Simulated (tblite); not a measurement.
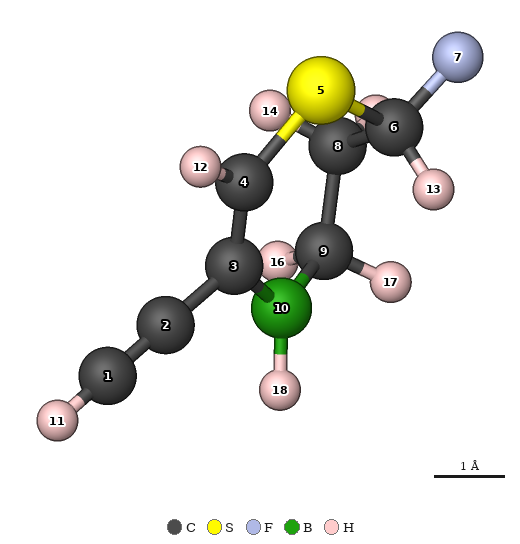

The structure as given in the input (ball-and-stick view, seen at a tilt; atoms are numbered from 1 in the order of the input).

# Frequency calculation, with input and output: C7H8BFS

The run: frequency calculation of C7H8BFS. Method and program: GFN2-xTB harmonic vibrations, gas phase (tblite 0.8.0).

It belongs to a series of runs on one base structure; here: BH inserted into a C-C bond.

**The input**
```
{"job": {"kind": "ir", "xc": "GFN2-xTB", "basis": "xTB"}, "charge": 0, "multiplicity": 1}
C      3.845214    -0.243739     0.277787
C      2.669997    -0.026705     0.161854
C      1.270140     0.202428     0.025020
C      0.883784     1.449267     0.395585
S     -0.627120     2.277451     0.319870
C     -1.773323     1.032979    -0.400867
F     -2.986453     1.653152    -0.507814
C     -1.871406    -0.232293     0.438516
C     -1.029715    -1.342929    -0.186443
B      0.484385    -1.019195    -0.495624
H      4.872523    -0.432847     0.371883
H      1.626298     2.143164     0.772159
H     -1.429598     0.821243    -1.421245
H     -1.538452    -0.028916     1.457875
H     -2.925195    -0.521433     0.484989
H     -1.045301    -2.205442     0.487473
H     -1.523889    -1.692666    -1.097730
H      1.089352    -1.827203    -1.094945
```

The first line tells a small driver script what to run in tblite; the rest is the geometry in Å.

Run on 1 CPU thread, shared host.

Launch command:
```bash
OMP_NUM_THREADS=1 python <driver script> task.json out
```

**Log**
```
mode    cm-1     km/mol
  1      44.9      0.74
  2      84.0      2.81
  3     134.0      0.53
  4     154.9      0.29
  5     179.9      2.62
  6     261.4      0.74
  7     277.0      0.93
  8     317.8      2.76
  9     336.2      3.33
 10     417.1      4.75
 11     425.2      2.22
 12     448.5      5.89
 13     478.4      1.56
 14     521.3      4.48
 15     593.8     17.16
 16     637.7     16.23
 17     653.9     18.08
 18     717.0     12.05
 19     744.9     42.97
 20     782.3     80.17
 21     831.6     40.50
 22     856.0     40.49
 23     928.8     13.52
 24     953.1     21.53
 25     991.0     34.41
 26    1049.9     65.11
 27    1066.3      9.84
 28    1098.3      0.40
 29    1130.5     12.04
 30    1188.1     12.64
 31    1194.4     58.01
 32    1213.6     61.27
 33    1258.9      6.25
 34    1300.4     57.61
 35    1316.2     14.46
 36    1336.4      9.48
 37    1457.4     20.13
 38    1476.5      9.17
 39    1525.2    224.28
 40    2247.2      7.39
 41    2620.5    142.38
 42    2899.2     11.83
 43    2941.6     22.12
 44    2961.5     12.47
 45    2970.4     35.89
 46    2991.7     24.54
 47    3036.9      7.05
 48    3395.7      4.69
```

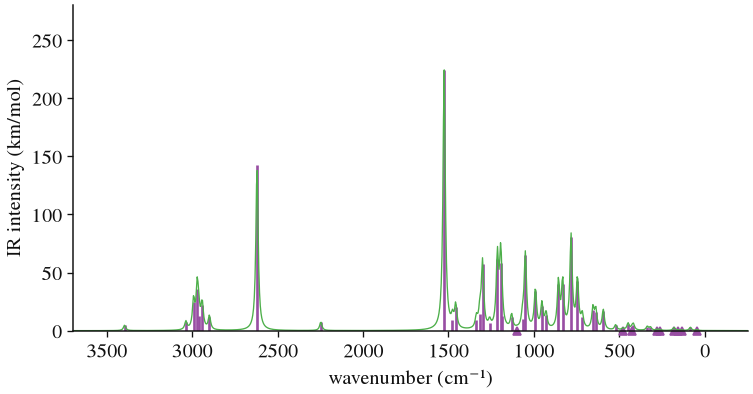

Harmonic infrared spectrum, unscaled: sticks (degenerate modes added up, dark ones marked on the axis) with a Lorentzian envelope of 16 cm⁻¹ full width, scaled to the tallest stick. 48 modes from 45 to 3396 cm⁻¹, none imaginary. The strongest line is at 1525 cm⁻¹ (224 km/mol).

**Summary**

| quantity | value |
| --- | --- |
| outcome | converged |
| total energy | −766.6591 eV |
| zero-point energy | 80.6960 kcal/mol |
| wall time | 1.3 s |
| peak memory | 0.18 GiB |

Hardware used: one thread of Arm Neoverse N1. The machine was shared with other jobs.
